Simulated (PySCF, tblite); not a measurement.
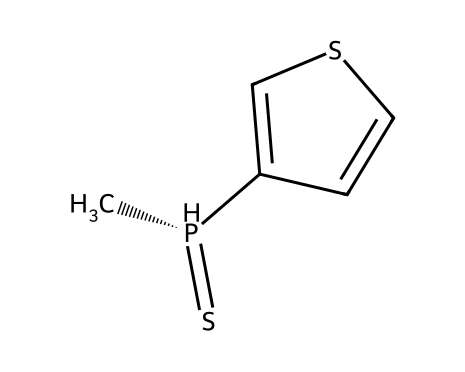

Question: Transcribe the drawing into SMILES.

Answer: C[P@@H](=S)c1ccsc1

Question: What is the molecular formula?

Answer: C5H7PS2.

Question: An optimisation with GFN2-xTB gave a structure of which point group?

Answer: C1.

The parts below concern this one geometry. Atoms keep their numbers from picture to picture. The computed structure is the end point of a GFN2-xTB optimisation. A GFN2-xTB frequency run at this geometry shows a minimum.

## Geometry

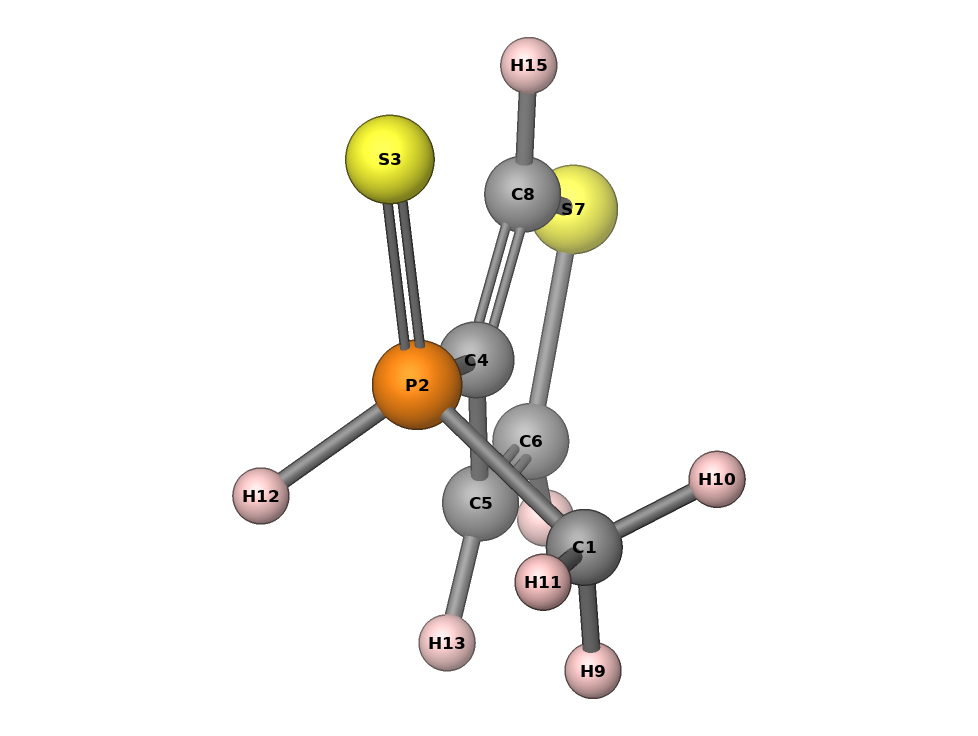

C4 lies behind P2. The molecule seen a little off the P2–C4 bond, P2 in front. Depth is shown by fading: the farther an atom, the more it takes the colour of the background. A GFN2-xTB frequency run at this geometry shows a minimum.

Question: What is the torsion angle S3–P2–C4–C5? The sign is positive where the front bond must turn clockwise to cover the back bond.

Answer: −172°, antiperiplanar (anti).

## Ring current

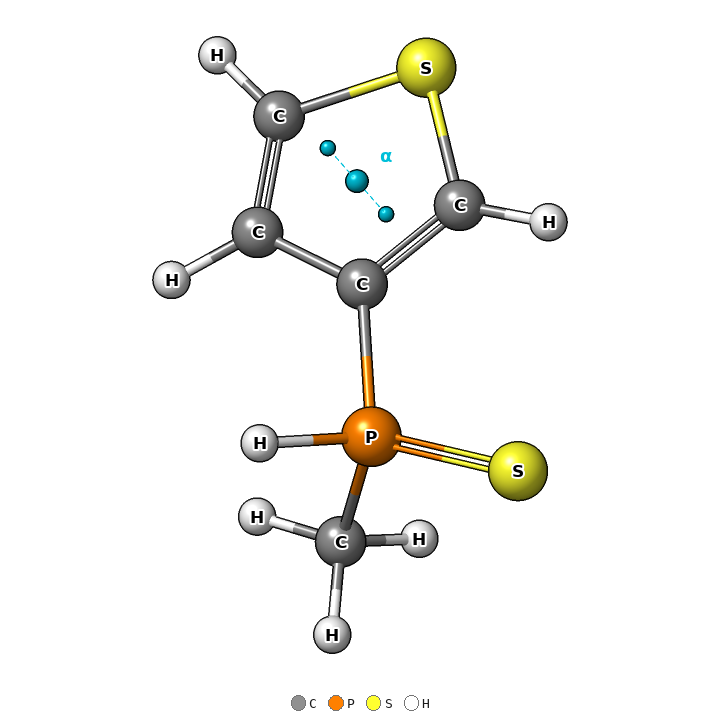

The small points mark where nucleus-independent chemical shifts (NICS) were computed: at the centre of each lettered ring and 1 Å above and below it. A GFN2-xTB frequency run at this geometry shows a minimum. Level of theory: GIAO PBE0/pcSseg-1 NMR shielding, non-relativistic, gas phase (PySCF 2.14.0).

Give NICS(0), NICS(1) and the out-of-plane component NICS(1)zz for each ring (means of the two sides).

```json
{"ring": "α", "members": "C4S", "NICS(0)": "−12.2", "NICS(1)": "−11.5", "NICS(1)zz": "−26.6"}
```

Values in ppm.

Question: What do the values say about the ring currents?

Answer: Ring α: diatropic, as in an aromatic ring. NICS is one index among several.

## Charges

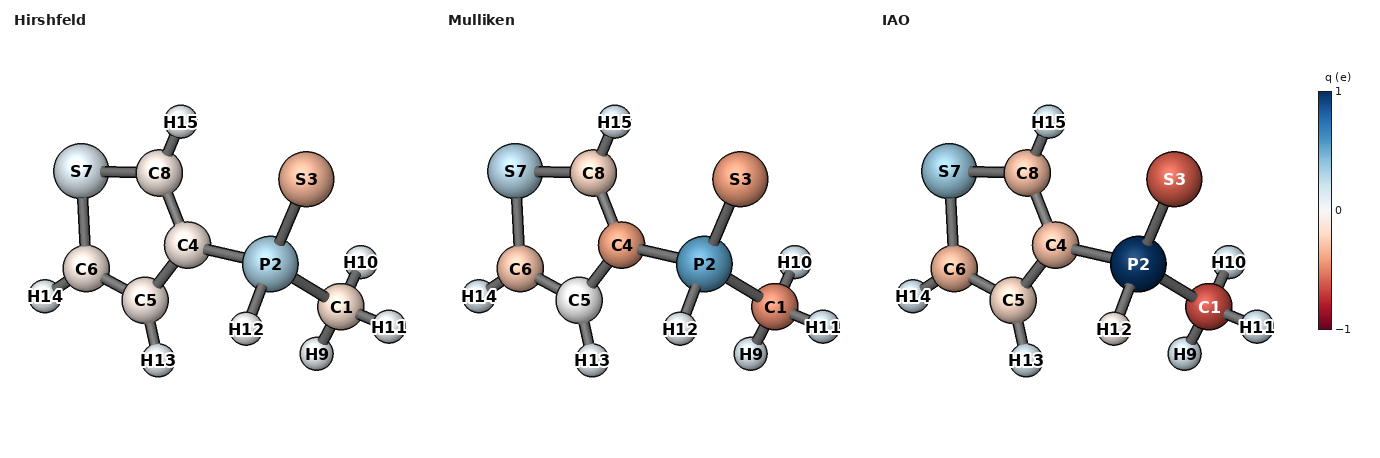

Atomic charges of one calculation by 3 schemes, on one colour scale. A GFN2-xTB frequency run at this geometry shows a minimum. Computed with PBE0/pcSseg-1 (PySCF 2.14.0).

Question: Which scheme gives the most polar picture (largest mean size of the charges)?

Answer: The IAO charges are the largest in size here, and the Hirshfeld charges the smallest.

Question: On which atom do the schemes disagree most?

Answer: On P2 (from 0.32 to 0.99 e).

List the charges (e), one line for each set of equivalent atoms.

```tsv
atom	Hirshfeld	Mulliken	IAO
C1	−0.16	−0.46	−0.65
P2	0.32	0.53	0.99
S3	−0.32	−0.41	−0.61
C4	−0.08	−0.40	−0.29
C5	−0.07	0.00	−0.18
C6	−0.08	−0.27	−0.31
S7	0.13	0.29	0.37
C8	−0.07	−0.20	−0.29
H9	0.05	0.14	0.16
H10	0.05	0.17	0.18
H11	0.06	0.17	0.17
H12	0.00	0.08	−0.06
H13	0.06	0.09	0.16
H14	0.06	0.14	0.18
H15	0.05	0.14	0.19
```

## Electronic properties

A GFN2-xTB frequency run at this geometry shows a minimum. Method: PBE0/pcSseg-1, gas phase (PySCF 2.14.0).

Question: Give the HOMO–LUMO gap at this level.

Answer: 5.59 eV.

Question: Estimate the HOMO energy (Kohn–Sham orbital).

Answer: −6.58 eV.

Question: Give the dipole moment at this level.

Answer: 4.67 D.

Mulliken values depend strongly on the basis set and can even reverse the polarity of a bond. The geometry is semi-empirical. Around P such bond lengths and angles can be off by a tenth of an ångström or more and by several degrees, and values that hang on the shape move with them.

Wall time with 15 atoms in the input: PBE0/pcSseg-1 NMR shielding in PySCF, 31 s, on one thread of Arm Neoverse V1. The hosts were shared with other jobs, which can slow a run.
